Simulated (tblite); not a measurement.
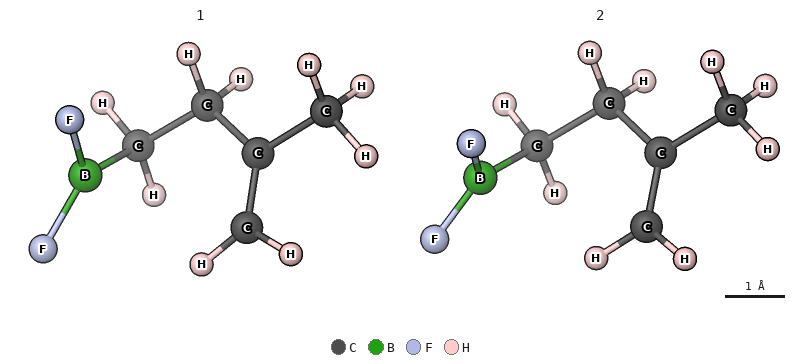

Two geometries of C₅H₉BF₂, drawn at one scale. One is the start of a relaxation, the other its converged end. Style: ball-and-stick. Shown at a tilt.

Method: GFN2-xTB geometry optimisation, gas phase (tblite 0.8.0). 

Question: Which one is relaxed?

Answer: Structure 2 is the relaxed one. An F atom moves most after the best rigid fit: 0.42 Å. By element the largest moves are F 0.42 Å, H 0.15 Å, C 0.10 Å, B 0.10 Å. Among the contacts that change: B–F 1.460 → 1.318 Å, C–H 1.138 → 1.086 Å, C–C 1.487 → 1.534 Å, C–H 1.110 → 1.077 Å. Bond angles that change, for instance: F–B–F 120.4° → 113.5°, C–B–F 116.7° → 123.3°, C–C–H 114.9° → 121.3°. Over 77 geometry steps the energy falls by 22.1 kcal/mol. Cost: 0.36 s on 1 thread of Arm Neoverse V2, on a shared host.
